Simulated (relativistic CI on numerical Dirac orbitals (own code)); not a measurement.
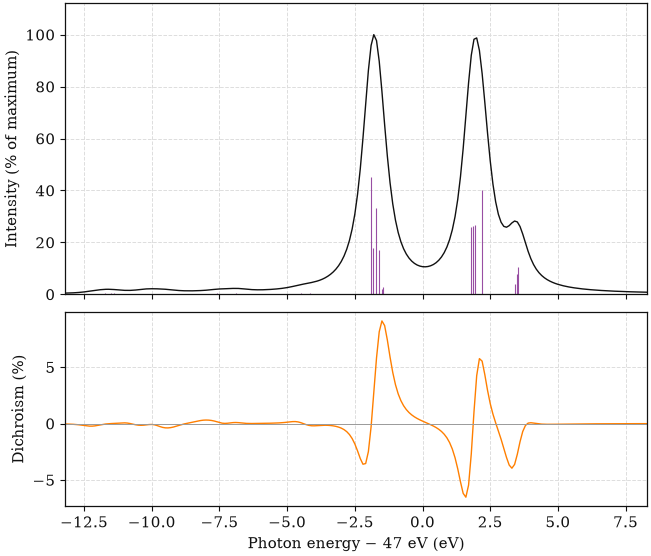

M₂,₃ X-ray absorption of Ti³⁺, [Ar] 3d, in a field of D3d symmetry with 10Dq = 13,350, Dσ = 510, Dτ = 30 cm⁻¹. Sticks are the strongest transitions, on a scale of their own. Multiplet model: relativistic Dirac–Coulomb–Breit theory, one configuration a step, Slater integrals scaled by 0.8, 80 K, Voigt broadening (Lorentzian 0.8 eV, Gaussian 0.3 eV full widths), computed with a radial Dirac CI code. Dichroism is for the ground state at zero temperature, magnetised by an exchange field of 10 meV on Sz.

**What does the spectrum show?**

The main maxima lie at 45.2 eV (100), 49.0 eV (99) and 50.4 eV (28), heights in % of the largest; the centroid is at 47.1 eV. The ground state has S = 0.50. The circular dichroism (Δm = −1 less Δm = +1) is largest at 45.5 eV, 9 % of the isotropic maximum. The magnetised ground state has ⟨Lz⟩ = 0.00 and ⟨Sz⟩ = −0.50.

Limits of the model: free-ion energies, so absolute edge positions are off by a few eV from solids; core and valence shell share one n, so the strongest features autoionise and are far broader and can lie several eV off in experiment.
